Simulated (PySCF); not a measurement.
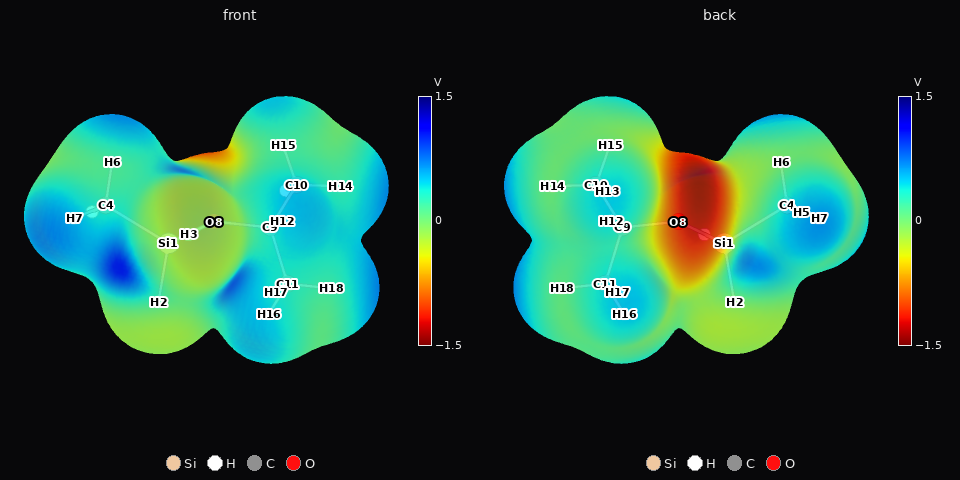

C₄H₁₂OSi (SiH2Me(OiPr)). The electrostatic potential painted on the density surface at 0.002 e/bohr³, seen from the front and from behind; red is negative and blue positive.

Geometry: PBE0-D3(BJ)/def2-SVP.

All numbers below come from wB97X-D/def2-SVPD, SCF density, gas phase in PySCF 2.14.0.

```xyz
18

Si    0.3278    1.5979    0.4106
H     0.4637    1.6355    1.9028
H     1.7024    1.7446   -0.1741
C    -0.8104    2.9588   -0.1603
H    -1.8160    2.8219    0.2656
H    -0.8972    2.9599   -1.2571
H    -0.4314    3.9417    0.1607
O    -0.3265    0.1543   -0.1043
C     0.3624   -1.0732   -0.2373
C    -0.4175   -1.9350   -1.2104
C     0.5390   -1.7381    1.1178
H     1.3672   -0.8793   -0.6668
H    -1.4228   -2.1395   -0.8108
H     0.0921   -2.8942   -1.3864
H    -0.5314   -1.4156   -2.1727
H     1.1252   -1.1028    1.7997
H    -0.4439   -1.9181    1.5804
H     1.0610   -2.7021    1.0204
```

Which sites attract a positive test charge, and which a negative one?

A positive charge is drawn to the negative regions and a negative charge to the positive ones. The most negative region (about −1.4 V, or −32 kcal/mol for a unit charge) lies over O8, the most positive (about +1.0 V, or +23 kcal/mol for a unit charge) over Si1. O8 is a likely acceptor of a hydrogen bond.

How polar is the molecule by this calculation?

Its dipole moment is 0.45 D.

Run time: the TDDFT wB97X-D/def2-SVPD run behind this (18 atoms in its input) took 2.5 min on one thread of Arm Neoverse V1, with a peak memory of 1.2 GiB. The host was shared, so the time is rough.
